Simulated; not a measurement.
# NaPd3: properties of a relaxed candidate

This session takes a relaxed cell of NaPd3 and sets out to get its elastic tensor and repeat the electronic structure at other levels of theory.

Program: an electronic-structure code. Level of theory: DFT PBE, scalar-relativistic, plane waves, PAW, unless a step names another level. These are calculated values, not measurements.

## 1. The system as given

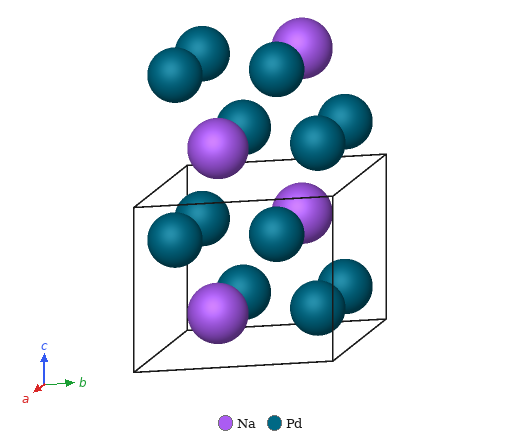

The starting structure, seen slightly off an axis (sodium purple, palladium blue). 1×1×2 cells are drawn.

Structure file:

```
CELL_PARAMETERS angstrom
5.69518 0.00000 0.00000
-2.84759 4.93217 0.00000
0.00000 0.00000 4.66282
ATOMIC_POSITIONS crystal
Na 0.66667 0.33333 0.25000
Na 0.33333 0.66667 0.75000
Pd 0.32599 0.16299 0.75000
Pd 0.83701 0.16299 0.75000
Pd 0.83701 0.67401 0.75000
Pd 0.67401 0.83701 0.25000
Pd 0.16299 0.83701 0.25000
Pd 0.16299 0.32599 0.25000
```

The cell was relaxed beforehand at this level, from a generated guess; it is a trial structure. At a tolerance of 0.05 Å it has space group P6_3/mmc (No. 194); it has 16.37 Å³/atom, an uncorrected energy of +0.03 eV/atom over the elements and, on its mesh, gap none (metal).

## 2. Elastic constants, atoms relaxed

Contents of input.yaml:

```yaml
crystal:
  lattice:
    - [5.7097078945, -2.9e-08, 0.0]
    - [-2.8548539222, 4.9447520993, 0.0]
    - [0.0, 0.0, 4.6564391265]
  atoms:
    - { symbol: Na, position: [0.6666666667, 0.3333333333, 0.25] }
    - { symbol: Na, position: [0.3333333333, 0.6666666667, 0.75] }
    - { symbol: Pd, position: [0.3260093842, 0.1630046921, 0.75] }
    - { symbol: Pd, position: [0.8369953079, 0.1630046921, 0.75] }
    - { symbol: Pd, position: [0.8369953079, 0.6739906158, 0.75] }
    - { symbol: Pd, position: [0.6739906158, 0.8369953079, 0.25] }
    - { symbol: Pd, position: [0.1630046921, 0.8369953079, 0.25] }
    - { symbol: Pd, position: [0.1630046921, 0.3260093842, 0.25] }
basis:
  ecutwfc: 420
kpoints:
  mp_grid: { grid: [12, 12, 8] }
hamiltonian:
  xc: pbe
scf:
  occupations: { method: fermi_dirac, width: 0.15 }
output:
  forces: true
  stress: true
  eigenvalues: true
elastic:
  mode: relaxed_ion
  amplitude: 0.005
  stencil: two_point
```

Launch:

```sh
$ dft run input.yaml --threads 4 --pin off --max-ram 8192MiB --backend cpu --events-out ev --progress --plain --runs-dir out
```

Standard output:

```text
Warning: RAYON_NUM_THREADS=4 ignored (pool sized by the plan → 4); use --threads N
band count auto-derived: 80 (N_el = 126.0; filled up to band 63; 76 by the electrons, moments and atoms)
Engine: dft, x86_64-unknown-linux-gnu
Pseudopotentials: kind: paw
Pseudopotential: Na, paw, valence charge 9, recommended cutoff 420 eV (normal), Na.paw
Pseudopotential: Pd, paw, valence charge 18, recommended cutoff 420 eV (normal), Pd.paw
Functional definition: PBE
  parameter kappa = 0.804
  parameter beta = 0.06672455060314922
  exchange = pbe_x(kappa = kappa, mu = beta*pi^2/3)
  correlation = pbe_c(beta = beta)
Crystal: 8 atoms, lattice volume = 131.466 Å³
Basis set: ecut = 420 eV, 2631 PW (Γ), exchange–correlation on 80×80×64 points (8 copies of the dense FFT grid, shifted against one another)
Bands: 80, of which v1, the nominal top of the filled ones, is band 63 counted from 1 (62 counted from 0)
Symmetry: 24 space group operations
Space group: P63/mmc (ITA 194), of the structure as read, at distance tolerance 5.1e-5 Å
k-points: 95 of 1152
Non-local potential: Na, projectors of the file, l = 0: 3, l = 1: 2, l = 2: 1
Non-local potential: Pd, projectors of the file, l = 0: 2, l = 1: 2, l = 2: 2, l = 3: 1
PAW form: soft (Blöchl's): semilocal exchange-correlation on the pseudo side does not see the compensation charge
PAW one-centre angular grid: Na, 110 points (default); XC on 64 Gauss nodes
PAW one-centre angular grid: Pd, 590 points (default); XC on 64 Gauss nodes
Initial density: superposition of atomic densities (neutral atoms: chi_scale 0, normalization atom), corrected by the library's trained network
Initial wavefunctions: pseudopotential atomic-orbital guess
Functional: x = pbe(κ = 0.804, μ = 0.2195149727645171), c = pbe(β = 0.06672455060314922)
SCF iter   1: F=—  HF=-44810.066331 eV  |F-HF|=—  |Δ(HF+E_count)|=         —  Δρ=4.01e-3  dr2=8.84e-3  ethr=1.77e-3  ⟨swp⟩=5.1  Hψ=27071  notcnv=0  defer=424
preconditioner: auto → Kerker (q_TF=auto, 2.709 Å⁻¹)  [metal: Δε(μ)=0.000 eV  Ē_g=12.451 eV  σ=0.150 eV  W_gap=0.00  n_scr=46 (ndim 8)  ℏωp=27.9 eV  f_vac=0.000  D(μ)=7.97/eV (n_scr^D=70)]
SCF iter   2: F=—  HF=-44810.066421 eV  |F-HF|=—  |Δ(HF+E_count)|=   8.96e-5  Δρ=2.04e-3  dr2=2.30e-3  ethr=7.02e-6  ⟨swp⟩=1.0  Hψ=8740  notcnv=0  defer=426
SCF iter   3: F=—  HF=-44810.066730 eV  |F-HF|=—  |Δ(HF+E_count)|=   3.09e-4  Δρ=3.72e-4  dr2=2.62e-4  ethr=1.83e-6  ⟨swp⟩=2.8  Hψ=9709  notcnv=0  defer=426
SCF iter   4: F=—  HF=-44810.066701 eV  |F-HF|=—  |Δ(HF+E_count)|=   2.82e-5  Δρ=1.31e-4  dr2=5.19e-5  ethr=2.08e-7  ⟨swp⟩=2.3  Hψ=9685  notcnv=0  defer=426
SCF iter   5: F=—  HF=-44810.066721 eV  |F-HF|=—  |Δ(HF+E_count)|=   1.98e-5  Δρ=4.43e-5  dr2=5.06e-6  ethr=4.12e-8  ⟨swp⟩=2.1  Hψ=9633  notcnv=0  defer=426
SCF iter   6: F=—  HF=-44810.066720 eV  |F-HF|=—  |Δ(HF+E_count)|=   1.36e-6  Δρ=1.53e-5  dr2=2.99e-7  ethr=4.02e-9  ⟨swp⟩=2.0  Hψ=10147  notcnv=0  defer=426
SCF iter   7: F=—  HF=-44810.066720 eV  |F-HF|=—  |Δ(HF+E_count)|=   7.00e-8  Δρ=5.63e-6  dr2=4.40e-8  ethr=2.37e-10  ⟨swp⟩=2.0  Hψ=9841  notcnv=0  defer=426
SCF iter   8: F=—  HF=-44810.066720 eV  |F-HF|=—  |Δ(HF+E_count)|=   1.36e-8  Δρ=1.88e-6  dr2=4.24e-9  ethr=3.49e-11  ⟨swp⟩=2.0  Hψ=11731  notcnv=0  defer=426
SCF iter   9: F=—  HF=-44810.066720 eV  |F-HF|=—  |Δ(HF+E_count)|=  1.75e-10  Δρ=4.14e-7  dr2=2.09e-10  ethr=3.37e-12  ⟨swp⟩=2.6  Hψ=12331  notcnv=0  defer=426
SCF iter  10: F=—  HF=-44810.066720 eV  |F-HF|=—  |Δ(HF+E_count)|=  4.37e-11  Δρ=1.04e-7  dr2=1.23e-11  ethr=1.66e-13 (applied; sched 1.00e-12)  ⟨swp⟩=2.6  Hψ=10404  notcnv=0  defer=509
SCF iter  11: F=—  HF=-44810.066720 eV  |F-HF|=—  |Δ(HF+E_count)|=    0.00e0  Δρ=2.06e-8  dr2=4.27e-13  ethr=9.73e-15 (applied; sched 1.00e-12)  ⟨swp⟩=2.0  Hψ=10005  notcnv=0  defer=520
SCF iter  12: F=-44810.066720 eV  HF=-44810.066720 eV  |F-HF|=0.00e0  |Δ(HF+E_count)|=  1.46e-11  Δρ=5.87e-9  dr2=3.36e-14  ethr=1.00e-12  ⟨swp⟩=10.3  Hψ=31491  notcnv=0
SCF 1 converged in 12 iterations: F = -44810.066720 eV  dr2 = 3.36e-14
relax step   1: F+E_penalty+E_count = -44810.06671969 eV  Δ(F+E_penalty+E_count) = +0.000e0 eV  max|allowed force component| = 4.957e-4 eV/Å  Δτ_max = 0.0000 Å  (12 SCF iters, accepted)
Initial density: handed on by an earlier stage of this run
Initial wavefunctions: pseudopotential atomic-orbital guess (no wavefunctions were taken with the density)
iter 1 solved again at ethr=9.68e-7 eV; its pass at ethr=3.10e-3 eV (dr2=1.22e-3 eV) is discarded
SCF iter   1: F=—  HF=-44810.066975 eV  |F-HF|=—  |Δ(HF+E_count)|=         —  Δρ=6.37e-4  dr2=1.15e-3  ethr=9.68e-7  ⟨swp⟩=2.7  Hψ=42075  notcnv=0
preconditioner: auto → Kerker (q_TF=auto, 2.709 Å⁻¹)  [metal: Δε(μ)=0.002 eV  Ē_g=12.442 eV  σ=0.150 eV  W_gap=0.00  n_scr=46 (ndim 8)  ℏωp=27.9 eV  f_vac=0.000  D(μ)=7.98/eV (n_scr^D=70)]
SCF iter   2: F=—  HF=-44810.066759 eV  |F-HF|=—  |Δ(HF+E_count)|=   2.15e-4  Δρ=2.96e-4  dr2=3.72e-4  ethr=9.09e-7  ⟨swp⟩=1.0  Hψ=7600  notcnv=0
SCF iter   3: F=—  HF=-44810.066682 eV  |F-HF|=—  |Δ(HF+E_count)|=   7.70e-5  Δρ=8.28e-5  dr2=1.05e-5  ethr=2.96e-7  ⟨swp⟩=2.0  Hψ=10551  notcnv=0
SCF iter   4: F=—  HF=-44810.066720 eV  |F-HF|=—  |Δ(HF+E_count)|=   3.83e-5  Δρ=2.42e-5  dr2=2.44e-6  ethr=8.30e-9  ⟨swp⟩=2.4  Hψ=12240  notcnv=0
SCF iter   5: F=—  HF=-44810.066720 eV  |F-HF|=—  |Δ(HF+E_count)|=   5.19e-7  Δρ=1.08e-5  dr2=2.16e-7  ethr=1.94e-9  ⟨swp⟩=2.0  Hψ=10409  notcnv=0
SCF iter   6: F=—  HF=-44810.066720 eV  |F-HF|=—  |Δ(HF+E_count)|=   4.24e-8  Δρ=4.54e-6  dr2=6.26e-8  ethr=1.71e-10  ⟨swp⟩=2.5  Hψ=10934  notcnv=0
SCF iter   7: F=—  HF=-44810.066720 eV  |F-HF|=—  |Δ(HF+E_count)|=   1.82e-8  Δρ=1.36e-6  dr2=2.84e-9  ethr=4.97e-11  ⟨swp⟩=2.0  Hψ=10550  notcnv=0
SCF iter   8: F=—  HF=-44810.066720 eV  |F-HF|=—  |Δ(HF+E_count)|=  7.06e-10  Δρ=5.34e-7  dr2=2.78e-10  ethr=2.26e-12  ⟨swp⟩=2.0  Hψ=11066  notcnv=0
SCF iter   9: F=—  HF=-44810.066720 eV  |F-HF|=—  |Δ(HF+E_count)|=  2.91e-11  Δρ=1.84e-7  dr2=3.17e-11  ethr=2.21e-13 (applied; sched 1.00e-12)  ⟨swp⟩=2.5  Hψ=11752  notcnv=0
SCF iter  10: F=—  HF=-44810.066720 eV  |F-HF|=—  |Δ(HF+E_count)|=  1.46e-11  Δρ=4.19e-8  dr2=1.61e-12  ethr=2.52e-14 (applied; sched 1.00e-12)  ⟨swp⟩=2.0  Hψ=13055  notcnv=0
SCF iter  11: F=-44810.066720 eV  HF=-44810.066720 eV  |F-HF|=0.00e0  |Δ(HF+E_count)|=    0.00e0  Δρ=6.95e-9  dr2=5.18e-14  ethr=1.00e-12  ⟨swp⟩=3.0  Hψ=27084  notcnv=0
SCF 2 converged in 11 iterations: F = -44810.066720 eV  dr2 = 5.18e-14
relax step   2: F+E_penalty+E_count = -44810.06671975 eV  Δ(F+E_penalty+E_count) = -6.067e-8 eV  max|allowed force component| = 1.821e-4 eV/Å  Δτ_max = 0.0001 Å  (11 SCF iters, accepted)
Initial wavefunctions: those handed on with the density
iter 1 solved again at ethr=8.59e-11 eV; its pass at ethr=3.10e-3 eV (dr2=1.08e-7 eV) is discarded
SCF iter   1: F=—  HF=-44810.066680 eV  |F-HF|=—  |Δ(HF+E_count)|=         —  Δρ=3.67e-6  dr2=1.68e-8  ethr=8.59e-11  ⟨swp⟩=2.0  Hψ=24291  notcnv=0
preconditioner: auto → Kerker (q_TF=auto, 2.709 Å⁻¹)  [metal: Δε(μ)=0.002 eV  Ē_g=12.441 eV  σ=0.150 eV  W_gap=0.00  n_scr=46 (ndim 8)  ℏωp=27.9 eV  f_vac=0.000  D(μ)=7.98/eV (n_scr^D=70)]
SCF iter   2: F=—  HF=-44810.066720 eV  |F-HF|=—  |Δ(HF+E_count)|=   3.94e-5  Δρ=1.88e-6  dr2=2.79e-9  ethr=1.34e-11  ⟨swp⟩=2.0  Hψ=12696  notcnv=0
SCF iter   3: F=—  HF=-44810.066720 eV  |F-HF|=—  |Δ(HF+E_count)|=  3.49e-10  Δρ=5.52e-7  dr2=3.00e-10  ethr=2.21e-12  ⟨swp⟩=2.0  Hψ=9799  notcnv=0
SCF iter   4: F=—  HF=-44810.066720 eV  |F-HF|=—  |Δ(HF+E_count)|=  2.91e-11  Δρ=1.12e-7  dr2=7.28e-12  ethr=2.38e-13 (applied; sched 1.00e-12)  ⟨swp⟩=2.1  Hψ=10285  notcnv=0
SCF iter   5: F=—  HF=-44810.066720 eV  |F-HF|=—  |Δ(HF+E_count)|=  1.46e-11  Δρ=3.58e-8  dr2=1.08e-12  ethr=5.78e-15 (applied; sched 1.00e-12)  ⟨swp⟩=2.0  Hψ=11657  notcnv=0
SCF iter   6: F=—  HF=-44810.066720 eV  |F-HF|=—  |Δ(HF+E_count)|=  7.28e-12  Δρ=1.08e-8  dr2=1.32e-13  ethr=8.59e-16 (applied; sched 1.00e-12)  ⟨swp⟩=2.0  Hψ=12066  notcnv=0  defer=2
iter 7 did not close the SCF: its close was put off for the readings that it lacked (scf_convergence_deferred on its scf_iter line)
SCF iter   7: F=-44810.066720 eV  HF=-44810.066720 eV  |F-HF|=7.28e-12  |Δ(HF+E_count)|=    0.00e0  Δρ=5.05e-9  dr2=3.09e-14  ethr=1.05e-16 (applied; sched 1.00e-12)  ⟨swp⟩=2.0  Hψ=9588  notcnv=0  defer=377
iter 8 did not close the SCF: its close was put off for the readings that it lacked (scf_convergence_deferred on its scf_iter line)
SCF iter   8: F=-44810.066720 eV  HF=-44810.066720 eV  |F-HF|=0.00e0  |Δ(HF+E_count)|=  7.28e-12  Δρ=2.71e-9  dr2=5.04e-15  ethr=7.94e-17 (applied; sched 1.00e-12)  ⟨swp⟩=1.0  Hψ=7082  notcnv=0  defer=431
iter 9 did not close the SCF: its close was put off for the readings that it lacked (scf_convergence_deferred on its scf_iter line)
SCF iter   9: F=-44810.066720 eV  HF=-44810.066720 eV  |F-HF|=7.28e-12  |Δ(HF+E_count)|=    0.00e0  Δρ=1.55e-9  dr2=1.71e-15  ethr=7.94e-17 (applied; sched 1.00e-12)  ⟨swp⟩=1.0  Hψ=7082  notcnv=0  defer=431
iter 10 did not close the SCF: its close was put off for the readings that it lacked (scf_convergence_deferred on its scf_iter line)
SCF iter  10: F=-44810.066720 eV  HF=-44810.066720 eV  |F-HF|=1.46e-11  |Δ(HF+E_count)|=    0.00e0  Δρ=1.67e-10  dr2=2.76e-17  ethr=7.94e-17 (applied; sched 1.00e-12)  ⟨swp⟩=1.0  Hψ=7082  notcnv=0  defer=431
SCF iter  11: F=-44810.066720 eV  HF=-44810.066720 eV  |F-HF|=1.46e-11  |Δ(HF+E_count)|=    0.00e0  Δρ=6.20e-11  dr2=3.30e-18  ethr=1.00e-12  ⟨swp⟩=1.0  Hψ=15062  notcnv=0
SCF 3 converged in 11 iterations: F = -44810.066720 eV  dr2 = 3.30e-18
relax step   3: F+E_penalty+E_count = -44810.06671976 eV  Δ(F+E_penalty+E_count) = -9.473e-9 eV  max|allowed force component| = 5.171e-8 eV/Å  Δτ_max = 0.0000 Å  (11 SCF iters, accepted)
[... 41 lines left out ...]
relax step   1: F+E_penalty+E_count = -44810.06512872 eV  Δ(F+E_penalty+E_count) = +0.000e0 eV  max|allowed force component| = 2.235e-2 eV/Å  Δτ_max = 0.0000 Å  (14 SCF iters, accepted)
[... 14 lines left out ...]
relax step   2: F+E_penalty+E_count = -44810.06533943 eV  Δ(F+E_penalty+E_count) = -2.107e-4 eV  max|allowed force component| = 3.743e-3 eV/Å  Δτ_max = 0.0031 Å  (11 SCF iters, accepted)
[... 13 lines left out ...]
relax step   3: F+E_penalty+E_count = -44810.06535700 eV  Δ(F+E_penalty+E_count) = -1.757e-5 eV  max|allowed force component| = 1.382e-3 eV/Å  Δτ_max = 0.0019 Å  (11 SCF iters, accepted)
[... 10 lines left out ...]
relax step   4: F+E_penalty+E_count = -44810.06535717 eV  Δ(F+E_penalty+E_count) = -1.731e-7 eV  max|allowed force component| = 1.421e-3 eV/Å  Δτ_max = 0.0004 Å  (9 SCF iters, accepted)
[... 10 lines left out ...]
relax step   5: F+E_penalty+E_count = -44810.06535786 eV  Δ(F+E_penalty+E_count) = -6.858e-7 eV  max|allowed force component| = 1.275e-5 eV/Å  Δτ_max = 0.0001 Å  (9 SCF iters, accepted)
[... 39 lines left out ...]
relax step   1: F+E_penalty+E_count = -44810.06522912 eV  Δ(F+E_penalty+E_count) = +0.000e0 eV  max|allowed force component| = 2.149e-2 eV/Å  Δτ_max = 0.0000 Å  (14 SCF iters, accepted)
iter 1 solved again at ethr=1.03e-6 eV; its pass at ethr=3.10e-3 eV (dr2=1.30e-3 eV) is discarded
SCF iter   1: F=—  HF=-44810.065731 eV  |F-HF|=—  |Δ(HF+E_count)|=         —  Δρ=8.48e-4  dr2=1.36e-3  ethr=1.03e-6  ⟨swp⟩=2.0  Hψ=93049  notcnv=0  defer=2037
preconditioner: auto → Kerker (q_TF=auto, 2.707 Å⁻¹)  [metal: Δε(μ)=0.001 eV  Ē_g=12.403 eV  σ=0.150 eV  W_gap=0.00  n_scr=46 (ndim 8)  ℏωp=27.8 eV  f_vac=0.000  D(μ)=8.02/eV (n_scr^D=70)]
SCF iter   2: F=—  HF=-44810.065542 eV  |F-HF|=—  |Δ(HF+E_count)|=   1.90e-4  Δρ=4.83e-4  dr2=5.18e-4  ethr=1.03e-6  ⟨swp⟩=1.0  Hψ=27548  notcnv=0  defer=2037
SCF iter   3: F=—  HF=-44810.065427 eV  |F-HF|=—  |Δ(HF+E_count)|=   1.15e-4  Δρ=6.48e-5  dr2=7.32e-6  ethr=4.11e-7  ⟨swp⟩=2.0  Hψ=38612  notcnv=0  defer=2037
SCF iter   4: F=—  HF=-44810.065463 eV  |F-HF|=—  |Δ(HF+E_count)|=   3.61e-5  Δρ=2.27e-5  dr2=1.42e-6  ethr=5.81e-9  ⟨swp⟩=2.0  Hψ=41918  notcnv=0  defer=2037
SCF iter   5: F=—  HF=-44810.065463 eV  |F-HF|=—  |Δ(HF+E_count)|=   2.25e-7  Δρ=1.09e-5  dr2=3.25e-7  ethr=1.13e-9  ⟨swp⟩=1.9  Hψ=39570  notcnv=0  defer=2037
SCF iter   6: F=—  HF=-44810.065463 eV  |F-HF|=—  |Δ(HF+E_count)|=   3.30e-8  Δρ=4.31e-6  dr2=1.99e-8  ethr=2.58e-10  ⟨swp⟩=2.1  Hψ=40612  notcnv=0  defer=2037
SCF iter   7: F=—  HF=-44810.065463 eV  |F-HF|=—  |Δ(HF+E_count)|=  4.37e-11  Δρ=9.93e-7  dr2=1.11e-9  ethr=1.58e-11  ⟨swp⟩=2.3  Hψ=42508  notcnv=0  defer=2037
SCF iter   8: F=—  HF=-44810.065463 eV  |F-HF|=—  |Δ(HF+E_count)|=  5.97e-10  Δρ=2.01e-7  dr2=5.08e-11  ethr=8.84e-13 (applied; sched 1.00e-12)  ⟨swp⟩=2.0  Hψ=40917  notcnv=0  defer=2050
SCF iter   9: F=—  HF=-44810.065463 eV  |F-HF|=—  |Δ(HF+E_count)|=    0.00e0  Δρ=6.12e-8  dr2=3.77e-12  ethr=4.03e-14 (applied; sched 1.00e-12)  ⟨swp⟩=2.0  Hψ=48554  notcnv=0  defer=2052
SCF iter  10: F=—  HF=-44810.065463 eV  |F-HF|=—  |Δ(HF+E_count)|=  1.46e-11  Δρ=2.32e-8  dr2=8.27e-13  ethr=3.00e-15 (applied; sched 1.00e-12)  ⟨swp⟩=2.0  Hψ=41420  notcnv=0  defer=2052
SCF iter  11: F=—  HF=-44810.065463 eV  |F-HF|=—  |Δ(HF+E_count)|=    0.00e0  Δρ=8.98e-9  dr2=1.08e-13  ethr=6.57e-16 (applied; sched 1.00e-12)  ⟨swp⟩=2.1  Hψ=46012  notcnv=0  defer=2052
SCF iter  12: F=-44810.065463 eV  HF=-44810.065463 eV  |F-HF|=0.00e0  |Δ(HF+E_count)|=    0.00e0  Δρ=2.76e-9  dr2=1.60e-14  ethr=1.00e-12  ⟨swp⟩=3.0  Hψ=77594  notcnv=0
SCF 12 converged in 12 iterations: F = -44810.065463 eV  dr2 = 1.60e-14
relax step   2: F+E_penalty+E_count = -44810.06546275 eV  Δ(F+E_penalty+E_count) = -2.336e-4 eV  max|allowed force component| = 2.905e-3 eV/Å  Δτ_max = 0.0050 Å  (12 SCF iters, accepted)
SCF iter   1: F=—  HF=-44810.065432 eV  |F-HF|=—  |Δ(HF+E_count)|=         —  Δρ=9.82e-5  dr2=1.66e-5  ethr=1.47e-7  ⟨swp⟩=4.0  Hψ=60306  notcnv=0  defer=2052
preconditioner: auto → Kerker (q_TF=auto, 2.707 Å⁻¹)  [metal: Δε(μ)=0.001 eV  Ē_g=12.405 eV  σ=0.150 eV  W_gap=0.00  n_scr=46 (ndim 8)  ℏωp=27.8 eV  f_vac=0.000  D(μ)=8.02/eV (n_scr^D=70)]
SCF iter   2: F=—  HF=-44810.065467 eV  |F-HF|=—  |Δ(HF+E_count)|=   3.54e-5  Δρ=5.57e-5  dr2=6.31e-6  ethr=1.32e-8  ⟨swp⟩=1.0  Hψ=34040  notcnv=0  defer=2052
SCF iter   3: F=—  HF=-44810.065466 eV  |F-HF|=—  |Δ(HF+E_count)|=   1.22e-6  Δρ=7.14e-6  dr2=7.47e-8  ethr=5.01e-9  ⟨swp⟩=2.0  Hψ=38947  notcnv=0  defer=2052
SCF iter   4: F=—  HF=-44810.065466 eV  |F-HF|=—  |Δ(HF+E_count)|=   4.47e-9  Δρ=2.24e-6  dr2=1.54e-8  ethr=5.93e-11  ⟨swp⟩=2.4  Hψ=45100  notcnv=0  defer=2052
SCF iter   5: F=—  HF=-44810.065466 eV  |F-HF|=—  |Δ(HF+E_count)|=   2.59e-9  Δρ=1.17e-6  dr2=3.59e-9  ethr=1.22e-11  ⟨swp⟩=2.0  Hψ=29874  notcnv=0  defer=2052
Step cancelled. What follows is not a result of the run: it is the report of the last solve that finished, which converged after 12 SCF iterations.
Free energy (F): -44810.065463 eV
Harris-Foulkes:  -44810.065463 eV  (|F-HF|=0.00e0)
Internal energy: -44809.487493 eV  (E = F + TS)
E sigma→0 (E₀):  -44809.776478 eV
Entropy (-TS):   -0.577970 eV (-72.246 meV/atom)
Fermi energy:    13.996840 eV
--- Per-component energies (eV) ---
  E_band       = -1620.445333
  E_kinetic    = 3329.435940
  E_local      = -14801.716814  (includes V_loc(G=0)·N_el)
  E_nonlocal   = 1538.577886
  E_hartree    = 5871.372598
  E_xc         = -1087.978836
  E_vxc        = -1366.741770  (∫ρ·V_xc dr)
  E_paw        = -23031.805684  (= ΣΔE_a)
  E_vpaw       = -2062.746966  (= ΣTr[D̂ρ^β])
  E_aug_tail   = 0.001192  (compensation charges beyond the density's cutoff)
  E_ewald      = -16627.373774
  E_smearing   = -0.577970  (= −TS)
  E_closure    = 0.000000  (closes the sum)
  Σ components = -44810.065463   (vs F -44810.065463, Δ=0.00e0)
--- Forces (eV/Å), atoms counted from 1 ---
  atom   1  Na     0.00000000    -0.00002390     0.00000000
  atom   2  Na    -0.00000000     0.00002390    -0.00000000
  atom   3  Pd    -0.00290532     0.00013263     0.00000000
  atom   4  Pd     0.00290532     0.00013263    -0.00000000
  atom   5  Pd     0.00000000     0.00089269    -0.00000000
  atom   6  Pd     0.00290532    -0.00013263    -0.00000000
  atom   7  Pd    -0.00290532    -0.00013263     0.00000000
  atom   8  Pd    -0.00000000    -0.00089269     0.00000000
  max |Σ_I F_I| component: 3.50e-19 eV/Å
End of that report.
Error: SIGTERM received: cancelled by the caller after 5 completed SCF iterations
```

Wall time 8.2 min (4 threads of Intel Xeon Platinum 8259CL at 2.50GHz (Skylake/Cascade Lake), shared host).

It was stopped at the time limit.

[end of part 1 of 3]
